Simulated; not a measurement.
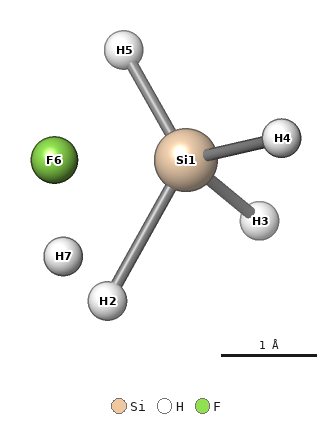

**Figure 1.** The structure as given in the input (ball-and-stick view, seen at a tilt; atoms are numbered from 1 in the order of the input).

## Molecular dynamics, with input and output: SiH₅F (part 1 of 3)

- system: SiH₅F
- method: RKS PBE0-D4/def2-TZVP

It belongs to a series of runs on one base structure; here: dynamics from the highest image of the converged band. Figures and captions count atoms from 1; the log counts them from 0 in places.

## Input file
```yaml
crystal:
  periodic: [false, false, false]
  atoms:
    - { symbol: Si, position_ang: [-0.180891, 0.00034, -0.034982] }
    - { symbol: H, position_ang: [0.028375, -0.001677, 1.649504] }
    - { symbol: H, position_ang: [1.316312, -0.000732, -0.036753] }
    - { symbol: H, position_ang: [-0.541237, 1.275428, -0.686906] }
    - { symbol: H, position_ang: [-0.54299, -1.272546, -0.690243] }
    - { symbol: F, position_ang: [-1.903181, 0.000225, 0.854799] }
    - { symbol: H, position_ang: [-0.942089, -0.001037, 1.584982] }
basis:
  gaussian: { orbitals: def2-TZVP }
hamiltonian:
  xc: pbe0
  dispersion: d4
md:
  timestep: 0.5
  n_steps: 200
  ensemble: nve
  temperature: 100.0
  initial_velocities: maxwell_boltzmann
  seed: 8418
```

Machine: 2 threads of Arm Neoverse V1, 24 GiB of memory available, shared host.

Launched with:
```bash
dft run input.yaml --threads 2 --pin off --max-ram 3072MiB --backend cpu --events-out ev --progress --plain --runs-dir out
```

## The program's output
```
Engine: dft, aarch64-unknown-linux-gnu
Functional definition: PBE0
  parameter a = 0.25
  parameter kappa = 0.804
  parameter beta = 0.06672455060314922
  exchange = (1 - a)*pbe_x(kappa = kappa, mu = beta*pi^2/3) + a*exact_x
  correlation = pbe_c(beta = beta)
644 factors; their error is unknown
mean field evaluation 1: about -10668.2764 eV, gradient 2.9e1 eV
mean field evaluation 2: about -10665.8255 eV, gradient 5.2e1 eV
mean field evaluation 4: about -10669.5412 eV, gradient 8.0e-1 eV
mean field evaluation 8: about -10669.5903 eV, gradient 1.6e-1 eV
mean field -10669.59032148 eV, -392.1002122061 hartree, gradient 1.9e-5 eV, S^2 0.000000; 0 other end points of the search recorded, 0 dependent functions left out
the calculation of the forces begins
reference -10669.59034820 eV, -392.1002131881 hartree; 14, 14 occupied and 84, 84 virtual orbitals, 644 factors
md step     0: t =     0.00 fs  T =   100.0 K  F+E_penalty+E_count = -10669.65164395 eV  E_kin = 0.064630 eV  conserved = -10669.58701395 eV  (23 SCF iters)
these checks for a lower state are left out or cut short: starts, cluster_reference, orbital_swaps, neighbouring_geometries, increment
644 factors; their error is unknown
mean field evaluation 16: about -10669.5418 eV, gradient 4.5e-1 eV
mean field -10669.58965629 eV, -392.1001877611 hartree, gradient 1.5e-5 eV, S^2 0.000000; 0 other end points of the search recorded, 0 dependent functions left out
the calculation of the forces begins
reference -10669.58968303 eV, -392.1001887436 hartree; 14, 14 occupied and 84, 84 virtual orbitals, 644 factors
md step     1: t =     0.50 fs  T =    99.0 K  F+E_penalty+E_count = -10669.65099778 eV  E_kin = 0.063989 eV  conserved = -10669.58700866 eV  (27 SCF iters)
[... from here on the SCF iterations and repeated set-up lines of each step are left out, up to the last step ...]
md step     2: t =     1.00 fs  T =    96.2 K  F+E_penalty+E_count = -10669.64915067 eV  E_kin = 0.062157 eV  conserved = -10669.58699369 eV  (28 SCF iters)
md step     3: t =     1.50 fs  T =    91.9 K  F+E_penalty+E_count = -10669.64634126 eV  E_kin = 0.059370 eV  conserved = -10669.58697121 eV  (26 SCF iters)
md step     4: t =     2.00 fs  T =    86.6 K  F+E_penalty+E_count = -10669.64292787 eV  E_kin = 0.055984 eV  conserved = -10669.58694425 eV  (27 SCF iters)
md step     5: t =     2.50 fs  T =    81.1 K  F+E_penalty+E_count = -10669.63934099 eV  E_kin = 0.052425 eV  conserved = -10669.58691606 eV  (27 SCF iters)
md step     6: t =     3.00 fs  T =    76.0 K  F+E_penalty+E_count = -10669.63603153 eV  E_kin = 0.049142 eV  conserved = -10669.58688970 eV  (26 SCF iters)
md step     7: t =     3.50 fs  T =    72.0 K  F+E_penalty+E_count = -10669.63342210 eV  E_kin = 0.046554 eV  conserved = -10669.58686769 eV  (26 SCF iters)
md step     8: t =     4.00 fs  T =    69.7 K  F+E_penalty+E_count = -10669.63186720 eV  E_kin = 0.045016 eV  conserved = -10669.58685154 eV  (26 SCF iters)
md step     9: t =     4.50 fs  T =    69.3 K  F+E_penalty+E_count = -10669.63162778 eV  E_kin = 0.044786 eV  conserved = -10669.58684193 eV  (26 SCF iters)
md step    10: t =     5.00 fs  T =    71.2 K  F+E_penalty+E_count = -10669.63286173 eV  E_kin = 0.046023 eV  conserved = -10669.58683836 eV  (26 SCF iters)
md step    11: t =     5.50 fs  T =    75.5 K  F+E_penalty+E_count = -10669.63563213 eV  E_kin = 0.048793 eV  conserved = -10669.58683936 eV  (27 SCF iters)
md step    12: t =     6.00 fs  T =    82.1 K  F+E_penalty+E_count = -10669.63993154 eV  E_kin = 0.053089 eV  conserved = -10669.58684265 eV  (26 SCF iters)
md step    13: t =     6.50 fs  T =    91.1 K  F+E_penalty+E_count = -10669.64571911 eV  E_kin = 0.058874 eV  conserved = -10669.58684554 eV  (26 SCF iters)
md step    14: t =     7.00 fs  T =   102.3 K  F+E_penalty+E_count = -10669.65296458 eV  E_kin = 0.066119 eV  conserved = -10669.58684543 eV  (27 SCF iters)
md step    15: t =     7.50 fs  T =   115.8 K  F+E_penalty+E_count = -10669.66169123 eV  E_kin = 0.074851 eV  conserved = -10669.58684058 eV  (27 SCF iters)
md step    16: t =     8.00 fs  T =   131.8 K  F+E_penalty+E_count = -10669.67200653 eV  E_kin = 0.085176 eV  conserved = -10669.58683036 eV  (26 SCF iters)
md step    17: t =     8.50 fs  T =   150.5 K  F+E_penalty+E_count = -10669.68411167 eV  E_kin = 0.097295 eV  conserved = -10669.58681703 eV  (24 SCF iters)
md step    18: t =     9.00 fs  T =   172.5 K  F+E_penalty+E_count = -10669.69827553 eV  E_kin = 0.111471 eV  conserved = -10669.58680487 eV  (27 SCF iters)
md step    19: t =     9.50 fs  T =   198.0 K  F+E_penalty+E_count = -10669.71477253 eV  E_kin = 0.127972 eV  conserved = -10669.58680062 eV  (26 SCF iters)
md step    20: t =    10.00 fs  T =   227.4 K  F+E_penalty+E_count = -10669.73378617 eV  E_kin = 0.146974 eV  conserved = -10669.58681200 eV  (26 SCF iters)
md step    21: t =    10.50 fs  T =   260.6 K  F+E_penalty+E_count = -10669.75530088 eV  E_kin = 0.168456 eV  conserved = -10669.58684469 eV  (26 SCF iters)
md step    22: t =    11.00 fs  T =   297.3 K  F+E_penalty+E_count = -10669.77902539 eV  E_kin = 0.192127 eV  conserved = -10669.58689824 eV  (26 SCF iters)
md step    23: t =    11.50 fs  T =   336.4 K  F+E_penalty+E_count = -10669.80440829 eV  E_kin = 0.217447 eV  conserved = -10669.58696179 eV  (26 SCF iters)
md step    24: t =    12.00 fs  T =   377.2 K  F+E_penalty+E_count = -10669.83080204 eV  E_kin = 0.243789 eV  conserved = -10669.58701326 eV  (26 SCF iters)
md step    25: t =    12.50 fs  T =   418.9 K  F+E_penalty+E_count = -10669.85777470 eV  E_kin = 0.270747 eV  conserved = -10669.58702785 eV  (26 SCF iters)
md step    26: t =    13.00 fs  T =   461.8 K  F+E_penalty+E_count = -10669.88544189 eV  E_kin = 0.298447 eV  conserved = -10669.58699516 eV  (26 SCF iters)
md step    27: t =    13.50 fs  T =   506.9 K  F+E_penalty+E_count = -10669.91456163 eV  E_kin = 0.327623 eV  conserved = -10669.58693823 eV  (26 SCF iters, 3 dispersion substeps)
md step    28: t =    14.00 fs  T =   555.8 K  F+E_penalty+E_count = -10669.94614315 eV  E_kin = 0.359231 eV  conserved = -10669.58691229 eV  (26 SCF iters, 3 dispersion substeps)
md step    29: t =    14.50 fs  T =   609.1 K  F+E_penalty+E_count = -10669.98062189 eV  E_kin = 0.393652 eV  conserved = -10669.58697033 eV  (26 SCF iters, 3 dispersion substeps)
md step    30: t =    15.00 fs  T =   665.3 K  F+E_penalty+E_count = -10670.01711181 eV  E_kin = 0.429995 eV  conserved = -10669.58711659 eV  (27 SCF iters, 3 dispersion substeps)
md step    31: t =    15.50 fs  T =   721.2 K  F+E_penalty+E_count = -10670.05339549 eV  E_kin = 0.466104 eV  conserved = -10669.58729140 eV  (27 SCF iters, 3 dispersion substeps)
md step    32: t =    16.00 fs  T =   772.8 K  F+E_penalty+E_count = -10670.08684698 eV  E_kin = 0.499440 eV  conserved = -10669.58740734 eV  (26 SCF iters, 3 dispersion substeps)
md step    33: t =    16.50 fs  T =   817.5 K  F+E_penalty+E_count = -10670.11575392 eV  E_kin = 0.528348 eV  conserved = -10669.58740564 eV  (26 SCF iters, 3 dispersion substeps)
md step    34: t =    17.00 fs  T =   855.5 K  F+E_penalty+E_count = -10670.14021536 eV  E_kin = 0.552929 eV  conserved = -10669.58728657 eV  (26 SCF iters, 3 dispersion substeps)
md step    35: t =    17.50 fs  T =   889.7 K  F+E_penalty+E_count = -10670.16214701 eV  E_kin = 0.575045 eV  conserved = -10669.58710171 eV  (26 SCF iters, 3 dispersion substeps)
md step    36: t =    18.00 fs  T =   924.6 K  F+E_penalty+E_count = -10670.18449421 eV  E_kin = 0.597570 eV  conserved = -10669.58692402 eV  (23 SCF iters, 3 dispersion substeps)
md step    37: t =    18.50 fs  T =   964.4 K  F+E_penalty+E_count = -10670.21008919 eV  E_kin = 0.623269 eV  conserved = -10669.58681985 eV  (26 SCF iters, 3 dispersion substeps)
md step    38: t =    19.00 fs  T =  1011.6 K  F+E_penalty+E_count = -10670.24059694 eV  E_kin = 0.653766 eV  conserved = -10669.58683052 eV  (27 SCF iters, 3 dispersion substeps)
md step    39: t =    19.50 fs  T =  1065.9 K  F+E_penalty+E_count = -10670.27585601 eV  E_kin = 0.688894 eV  conserved = -10669.58696160 eV  (27 SCF iters, 3 dispersion substeps)
md step    40: t =    20.00 fs  T =  1124.3 K  F+E_penalty+E_count = -10670.31379646 eV  E_kin = 0.726620 eV  conserved = -10669.58717658 eV  (26 SCF iters, 3 dispersion substeps)
md step    41: t =    20.50 fs  T =  1181.6 K  F+E_penalty+E_count = -10670.35103710 eV  E_kin = 0.763641 eV  conserved = -10669.58739626 eV  (26 SCF iters, 3 dispersion substeps)
md step    42: t =    21.00 fs  T =  1232.6 K  F+E_penalty+E_count = -10670.38414109 eV  E_kin = 0.796624 eV  conserved = -10669.58751716 eV  (27 SCF iters, 3 dispersion substeps)
md step    43: t =    21.50 fs  T =  1274.6 K  F+E_penalty+E_count = -10670.41120650 eV  E_kin = 0.823746 eV  conserved = -10669.58746083 eV  (27 SCF iters, 3 dispersion substeps)
md step    44: t =    22.00 fs  T =  1308.6 K  F+E_penalty+E_count = -10670.43301303 eV  E_kin = 0.845770 eV  conserved = -10669.58724260 eV  (27 SCF iters, 3 dispersion substeps)
md step    45: t =    22.50 fs  T =  1339.5 K  F+E_penalty+E_count = -10670.45273367 eV  E_kin = 0.865736 eV  conserved = -10669.58699728 eV  (26 SCF iters, 3 dispersion substeps)
md step    46: t =    23.00 fs  T =  1372.4 K  F+E_penalty+E_count = -10670.47390747 eV  E_kin = 0.887007 eV  conserved = -10669.58690093 eV  (26 SCF iters, 3 dispersion substeps)
md step    47: t =    23.50 fs  T =  1409.3 K  F+E_penalty+E_count = -10670.49788186 eV  E_kin = 0.910859 eV  conserved = -10669.58702304 eV  (27 SCF iters, 3 dispersion substeps)
md step    48: t =    24.00 fs  T =  1447.6 K  F+E_penalty+E_count = -10670.52282122 eV  E_kin = 0.935558 eV  conserved = -10669.58726275 eV  (26 SCF iters, 3 dispersion substeps)
md step    49: t =    24.50 fs  T =  1481.9 K  F+E_penalty+E_count = -10670.54518460 eV  E_kin = 0.957745 eV  conserved = -10669.58744009 eV  (26 SCF iters, 3 dispersion substeps)
md step    50: t =    25.00 fs  T =  1508.5 K  F+E_penalty+E_count = -10670.56237160 eV  E_kin = 0.974930 eV  conserved = -10669.58744163 eV  (27 SCF iters, 3 dispersion substeps)
md step    51: t =    25.50 fs  T =  1527.4 K  F+E_penalty+E_count = -10670.57444399 eV  E_kin = 0.987165 eV  conserved = -10669.58727868 eV  (27 SCF iters, 3 dispersion substeps)
md step    52: t =    26.00 fs  T =  1542.6 K  F+E_penalty+E_count = -10670.58399867 eV  E_kin = 0.996952 eV  conserved = -10669.58704679 eV  (27 SCF iters, 3 dispersion substeps)
md step    53: t =    26.50 fs  T =  1559.4 K  F+E_penalty+E_count = -10670.59471959 eV  E_kin = 1.007863 eV  conserved = -10669.58685659 eV  (27 SCF iters, 3 dispersion substeps)
md step    54: t =    27.00 fs  T =  1582.6 K  F+E_penalty+E_count = -10670.60963916 eV  E_kin = 1.022852 eV  conserved = -10669.58678755 eV  (23 SCF iters, 3 dispersion substeps)
md step    55: t =    27.50 fs  T =  1613.8 K  F+E_penalty+E_count = -10670.62985705 eV  E_kin = 1.042987 eV  conserved = -10669.58686979 eV  (26 SCF iters, 3 dispersion substeps)
md step    56: t =    28.00 fs  T =  1650.9 K  F+E_penalty+E_count = -10670.65404791 eV  E_kin = 1.066968 eV  conserved = -10669.58707956 eV  (27 SCF iters, 3 dispersion substeps)
md step    57: t =    28.50 fs  T =  1688.9 K  F+E_penalty+E_count = -10670.67885295 eV  E_kin = 1.091513 eV  conserved = -10669.58733975 eV  (26 SCF iters, 3 dispersion substeps)
md step    58: t =    29.00 fs  T =  1721.5 K  F+E_penalty+E_count = -10670.70012867 eV  E_kin = 1.112595 eV  conserved = -10669.58753335 eV  (27 SCF iters, 3 dispersion substeps)
md step    59: t =    29.50 fs  T =  1744.2 K  F+E_penalty+E_count = -10670.71479236 eV  E_kin = 1.127245 eV  conserved = -10669.58754712 eV  (26 SCF iters, 3 dispersion substeps)
md step    60: t =    30.00 fs  T =  1756.4 K  F+E_penalty+E_count = -10670.72253999 eV  E_kin = 1.135192 eV  conserved = -10669.58734838 eV  (27 SCF iters, 3 dispersion substeps)
md step    61: t =    30.50 fs  T =  1762.7 K  F+E_penalty+E_count = -10670.72628240 eV  E_kin = 1.139237 eV  conserved = -10669.58704493 eV  (27 SCF iters, 3 dispersion substeps)
md step    62: t =    31.00 fs  T =  1769.5 K  F+E_penalty+E_count = -10670.73049683 eV  E_kin = 1.143658 eV  conserved = -10669.58683922 eV  (27 SCF iters, 3 dispersion substeps)
md step    63: t =    31.50 fs  T =  1781.5 K  F+E_penalty+E_count = -10670.73824293 eV  E_kin = 1.151372 eV  conserved = -10669.58687096 eV  (26 SCF iters, 3 dispersion substeps)
md step    64: t =    32.00 fs  T =  1798.0 K  F+E_penalty+E_count = -10670.74913330 eV  E_kin = 1.162041 eV  conserved = -10669.58709193 eV  (27 SCF iters, 3 dispersion substeps)
md step    65: t =    32.50 fs  T =  1814.5 K  F+E_penalty+E_count = -10670.76001994 eV  E_kin = 1.172702 eV  conserved = -10669.58731813 eV  (26 SCF iters, 3 dispersion substeps)
md step    66: t =    33.00 fs  T =  1826.2 K  F+E_penalty+E_count = -10670.76767260 eV  E_kin = 1.180279 eV  conserved = -10669.58739360 eV  (27 SCF iters, 3 dispersion substeps)
md step    67: t =    33.50 fs  T =  1831.7 K  F+E_penalty+E_count = -10670.77110500 eV  E_kin = 1.183812 eV  conserved = -10669.58729271 eV  (27 SCF iters, 3 dispersion substeps)
md step    68: t =    34.00 fs  T =  1833.4 K  F+E_penalty+E_count = -10670.77201233 eV  E_kin = 1.184915 eV  conserved = -10669.58709696 eV  (26 SCF iters, 3 dispersion substeps)
md step    69: t =    34.50 fs  T =  1836.1 K  F+E_penalty+E_count = -10670.77355989 eV  E_kin = 1.186641 eV  conserved = -10669.58691853 eV  (26 SCF iters, 3 dispersion substeps)
md step    70: t =    35.00 fs  T =  1844.0 K  F+E_penalty+E_count = -10670.77863214 eV  E_kin = 1.191789 eV  conserved = -10669.58684302 eV  (27 SCF iters, 3 dispersion substeps)
md step    71: t =    35.50 fs  T =  1859.1 K  F+E_penalty+E_count = -10670.78845215 eV  E_kin = 1.201545 eV  conserved = -10669.58690701 eV  (26 SCF iters, 3 dispersion substeps)
md step    72: t =    36.00 fs  T =  1879.7 K  F+E_penalty+E_count = -10670.80197573 eV  E_kin = 1.214881 eV  conserved = -10669.58709467 eV  (22 SCF iters, 3 dispersion substeps)
md step    73: t =    36.50 fs  T =  1901.3 K  F+E_penalty+E_count = -10670.81615061 eV  E_kin = 1.228812 eV  conserved = -10669.58733893 eV  (27 SCF iters, 3 dispersion substeps)
md step    74: t =    37.00 fs  T =  1917.8 K  F+E_penalty+E_count = -10670.82701333 eV  E_kin = 1.239483 eV  conserved = -10669.58753080 eV  (27 SCF iters, 3 dispersion substeps)
md step    75: t =    37.50 fs  T =  1924.6 K  F+E_penalty+E_count = -10670.83142971 eV  E_kin = 1.243875 eV  conserved = -10669.58755460 eV  (26 SCF iters, 3 dispersion substeps)
md step    76: t =    38.00 fs  T =  1921.0 K  F+E_penalty+E_count = -10670.82887590 eV  E_kin = 1.241517 eV  conserved = -10669.58735927 eV  (26 SCF iters, 3 dispersion substeps)
md step    77: t =    38.50 fs  T =  1911.1 K  F+E_penalty+E_count = -10670.82216332 eV  E_kin = 1.235134 eV  conserved = -10669.58702977 eV  (26 SCF iters, 3 dispersion substeps)
md step    78: t =    39.00 fs  T =  1902.1 K  F+E_penalty+E_count = -10670.81611929 eV  E_kin = 1.229352 eV  conserved = -10669.58676777 eV  (27 SCF iters, 3 dispersion substeps)
md step    79: t =    39.50 fs  T =  1899.8 K  F+E_penalty+E_count = -10670.81459686 eV  E_kin = 1.227851 eV  conserved = -10669.58674556 eV  (28 SCF iters, 3 dispersion substeps)
md step    80: t =    40.00 fs  T =  1904.7 K  F+E_penalty+E_count = -10670.81796718 eV  E_kin = 1.231014 eV  conserved = -10669.58695280 eV  (28 SCF iters, 3 dispersion substeps)
md step    81: t =    40.50 fs  T =  1912.5 K  F+E_penalty+E_count = -10670.82326092 eV  E_kin = 1.236051 eV  conserved = -10669.58721016 eV  (26 SCF iters, 3 dispersion substeps)
md step    82: t =    41.00 fs  T =  1917.7 K  F+E_penalty+E_count = -10670.82676749 eV  E_kin = 1.239434 eV  conserved = -10669.58733337 eV  (26 SCF iters, 3 dispersion substeps)
md step    83: t =    41.50 fs  T =  1917.8 K  F+E_penalty+E_count = -10670.82676885 eV  E_kin = 1.239504 eV  conserved = -10669.58726438 eV  (26 SCF iters, 3 dispersion substeps)
md step    84: t =    42.00 fs  T =  1914.6 K  F+E_penalty+E_count = -10670.82445626 eV  E_kin = 1.237384 eV  conserved = -10669.58707212 eV  (27 SCF iters, 3 dispersion substeps)
md step    85: t =    42.50 fs  T =  1912.5 K  F+E_penalty+E_count = -10670.82292665 eV  E_kin = 1.236052 eV  conserved = -10669.58687503 eV  (27 SCF iters, 3 dispersion substeps)
md step    86: t =    43.00 fs  T =  1916.4 K  F+E_penalty+E_count = -10670.82535125 eV  E_kin = 1.238578 eV  conserved = -10669.58677294 eV  (27 SCF iters, 3 dispersion substeps)
md step    87: t =    43.50 fs  T =  1928.8 K  F+E_penalty+E_count = -10670.83337926 eV  E_kin = 1.246564 eV  conserved = -10669.58681574 eV  (27 SCF iters, 3 dispersion substeps)
md step    88: t =    44.00 fs  T =  1948.5 K  F+E_penalty+E_count = -10670.84631906 eV  E_kin = 1.259323 eV  conserved = -10669.58699649 eV  (27 SCF iters, 3 dispersion substeps)
```

Time and hardware: the PBE0-D4/def2-TZVP dynamics run behind this (7 atoms in its input) took 3.2 min on 2 threads of Arm Neoverse V1. The machine was shared, and the program was a development build.
